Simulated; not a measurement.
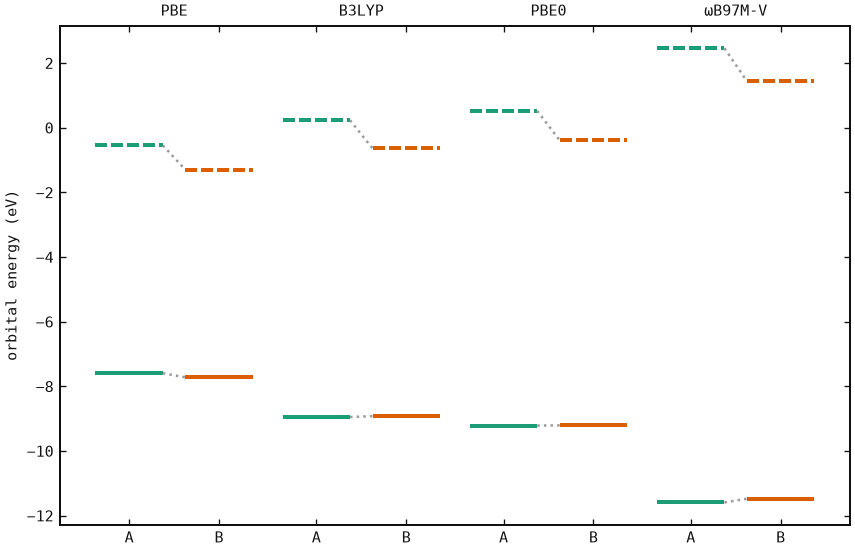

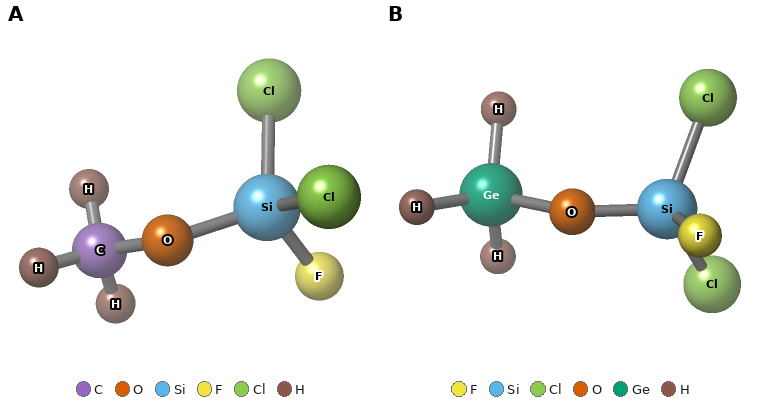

One change: A, CH₃Cl₂FOSi (SMILES CO[Si](F)(Cl)Cl), becomes B, GeSiH₃OCl₂F (SMILES F[Si](Cl)(Cl)[O][GeH3]). CH₃ on O is replaced by GeH₃. HOMO (solid) and LUMO (dashed) computed in def2-TZVPP at PBE0-D4/def2-TZVP geometries, both minima by their frequencies, gas phase. Empty levels above zero depend strongly on the basis.

What does the change do to HOMO and LUMO?

PBE: the HOMO falls by 0.13 eV, the LUMO falls by 0.75 eV, and the separation goes from 7.05 to 6.43 eV. B3LYP: the HOMO rises by 0.03 eV, the LUMO falls by 0.87 eV, and the separation goes from 9.18 to 8.28 eV. PBE0: the HOMO hardly moves, the LUMO falls by 0.91 eV, and the separation goes from 9.74 to 8.82 eV. ωB97M-V: the HOMO rises by 0.12 eV, the LUMO falls by 1.02 eV, and the separation goes from 14.05 to 12.92 eV.

Do the functionals agree on the effect?

Not on every direction; the HOMO shift lies between −0.13 and 0.12 eV and the LUMO shift between −1.02 and −0.75 eV, while the separations themselves differ by up to 7.0 eV between functionals.

Note: one conformer of each flexible molecule.
